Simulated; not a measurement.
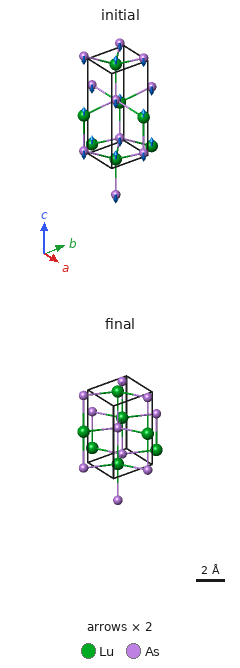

The structure of crystalline LuAs (built on the wurtzite type) before (top) and after (bottom) a relaxation, at one scale. The blue arrows give the displacements (the part carried along by the change of the cell is left out), 2 times their true length.

A ball-and-stick model of the cell of the calculation, seen slightly off an axis.

These are results of DFT PBEsol, scalar-relativistic, plane waves, PAW, not measurements.

The input:
```yaml
crystal:
  lattice:
    - [4.4333988048, 0.0, 0.0]
    - [-2.2166994024, 3.8394359901, 0.0]
    - [0.0, 0.0, 7.2608836418]
  atoms:
    - { symbol: Lu, position: [0.6666666667, 0.3333333333, 0.0] }
    - { symbol: Lu, position: [0.3333333333, 0.6666666667, 0.5] }
    - { symbol: As, position: [0.6666666667, 0.3333333333, 0.6252] }
    - { symbol: As, position: [0.3333333333, 0.6666666667, 0.1252] }
basis:
  ecutwfc: 420
  ecutrho_ratio: 4
kpoints:
  mp_grid: { grid: [8, 8, 4] }
hamiltonian:
  xc: pbesol
scf:
  occupations: { method: gaussian, width: 0.05 }
output:
  forces: true
  stress: true
  eigenvalues: true
relax:
  f_tol: 0.01
  max_steps: 60
  cell: { stress_tol: 0.04 }
```

Q: Summarise the run.

A: The largest moves relative to the cell, 0.35 Å, are those of Lu1, Lu2, As3 and As4. Lu2 goes along +c. By element the largest moves are Lu 0.35 Å, As 0.35 Å. Cell: a = b 4.433 → 4.760 Å (+7.4 %), c 7.261 → 5.555 Å (−23.5 %). Volume −11.8 %. Near-neighbour distances that change, for instance: Lu1–As3 4.540 → 2.778 Å, Lu1–As3 (another image) 2.721 → 2.778 Å, Lu1–As4 2.716 → 2.748 Å. New bonds form: Lu1–As3 (4.54 → 2.78 Å), Lu2–As4 (4.54 → 2.78 Å). Among the angles between lasting bonds that change: Lu1–As4–Lu2 109.6° → 90.0°, As3–Lu1–As4 109.6° → 90.0°, Lu1–As4–Lu1 109.4° → 120.0°. The space group (tolerance 0.01 Å) goes from P6_3mc (No. 186) to P6_3/mmc (No. 194). The energy falls by 288 meV per atom in 8 accepted moves (9 points after the start). Largest force component: 0.15 eV/Å at the start, under 0.0001 eV/Å at the end. The pressure goes from −0.68 to 0.01 GPa. The SCF was repeated once at an unchanged geometry on a basis and grid sized afresh for the cell, which shifted the energy by 0.3 meV per atom at most.

Cost: the PBEsol cell relaxation behind this (4 atoms in its input) needed 68 s of wall time on 4 threads (processor not recorded). The program was a development build.
